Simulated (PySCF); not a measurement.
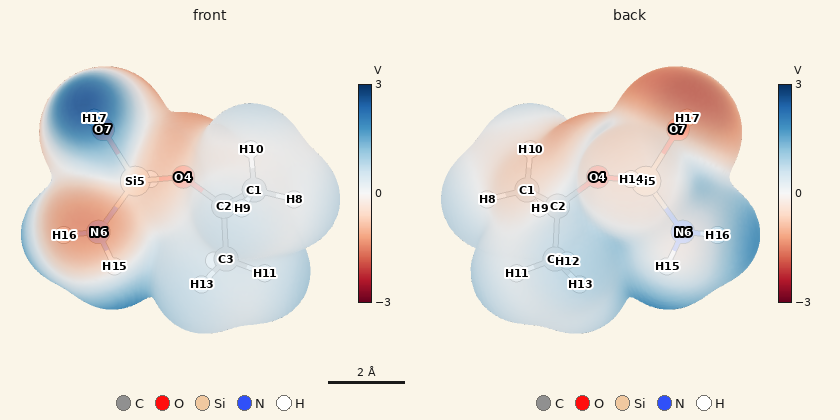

Figure. C3H10NO2Si (doublet). The molecular electrostatic potential painted on the density surface at 0.002 e/bohr³, seen from the front and from behind; the colour scale runs from red (negative) to blue (positive).

Geometry: GFN2-xTB.

The calculation used UKS B3LYP, pcH-1 on C H N O Si, non-relativistic, mean-field spin-orbit, GIAO in PySCF 2.14.0, density-fitted response routines.

```yaml
atoms:
  - { symbol: C, position_ang: [-1.9651, 1.4509, 0.1483] }
  - { symbol: C, position_ang: [-1.0784, 0.2547, 0.1458] }
  - { symbol: C, position_ang: [-1.3077, -0.8641, -0.8048] }
  - { symbol: O, position_ang: [0.1334, 0.4190, 0.7168] }
  - { symbol: Si, position_ang: [1.5017, -0.4509, 0.8088] }
  - { symbol: N, position_ang: [2.1540, -0.6359, -0.7824] }
  - { symbol: O, position_ang: [2.5366, 0.3934, 1.7218] }
  - { symbol: H, position_ang: [-3.0104, 1.1537, 0.2291] }
  - { symbol: H, position_ang: [-1.8610, 2.0391, -0.7724] }
  - { symbol: H, position_ang: [-1.7102, 2.0937, 0.9871] }
  - { symbol: H, position_ang: [-2.3746, -1.0253, -0.9421] }
  - { symbol: H, position_ang: [-0.8518, -1.7778, -0.4255] }
  - { symbol: H, position_ang: [-0.8699, -0.6599, -1.7918] }
  - { symbol: H, position_ang: [1.3283, -1.6690, 1.5916] }
  - { symbol: H, position_ang: [1.5786, -1.0336, -1.5065] }
  - { symbol: H, position_ang: [3.0934, -0.9893, -0.8637] }
  - { symbol: H, position_ang: [2.6961, 1.3134, 1.5298] }
```

Where is the surface potential most negative and most positive?

Answer. The most negative region (about −1.6 V) lies over O7, the most positive (about +2.3 V) over H17. O7 is a likely acceptor of a hydrogen bond.

Time and hardware: the PySCF run behind this (17 atoms in its input) took 63 s (wall time) on one thread of Intel Xeon 6975P-C, with a peak memory of 0.96 GiB. The host was shared with other jobs, which can slow a run.
